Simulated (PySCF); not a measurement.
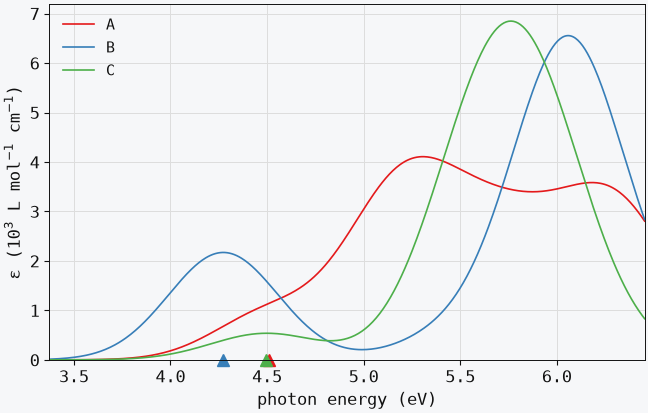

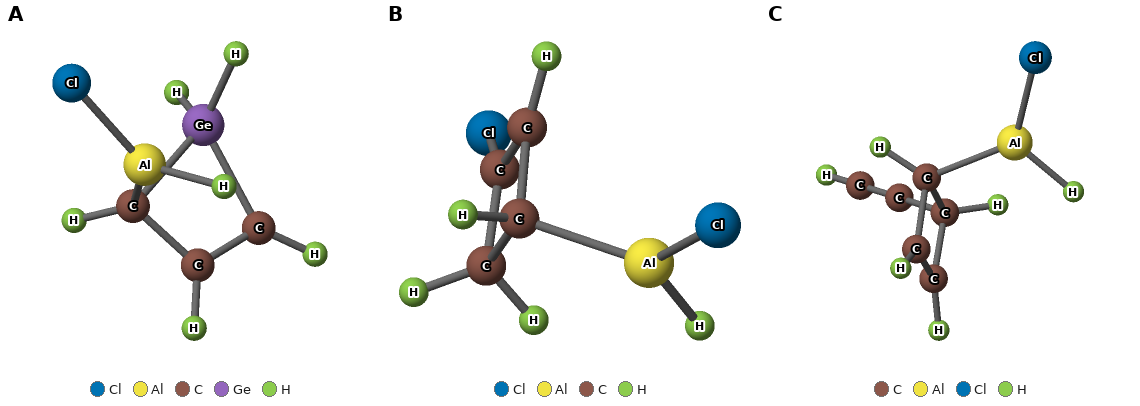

Related molecules: A is C₃H₆AlClGe, SMILES [Cl][AlH][C@@H]1C=[CH][GeH2]1, singlet; B is C₄H₅AlCl₂, SMILES [Cl][AlH][C@H]1C=C(Cl)C1, singlet; C is C₆H₆AlCl, SMILES C#C[C@@H]1C=C[C@H]1[AlH][Cl], singlet. Vertical TDDFT absorption, B3LYP/def2-SVPD with PySCF, at a GFN2-xTB geometry (no frequency check); Gaussians of 1/e half-width 0.40 eV, triangles mark S1, and the range ends where the computed states of one molecule run out.

Question: How does the lowest singlet move?

Answer: A: 4.51 eV (f = 0.023, mainly HOMO → LUMO (97 %)); B: 4.27 eV (f = 0.054, mainly HOMO → LUMO (97 %)); C: 4.49 eV (f = 0.013, mainly HOMO → LUMO (98 %)). From A to B it shifts 0.24 eV to the red. From A to C it hardly moves.

Question: And the brightest state of each within the range drawn?

Answer: A: S2 at 5.17 eV, f = 0.08; B: S4 at 6.05 eV, f = 0.15; C: S5 at 5.88 eV, f = 0.08.

Caveats, for all or some of the runs: core orbitals are frozen in the response; one conformer of a flexible molecule; states above the negative HOMO energy depend on the basis; the tight-binding geometry is rougher than a DFT one and adds to the error.

Cost: 3 timed runs behind this (TDDFT B3LYP/def2-SVPD; inputs of 12 to 14 atoms) needed 56 to 77 s of wall time each, on one thread of Arm Neoverse N1. The hosts were shared with other jobs, which can slow a run.
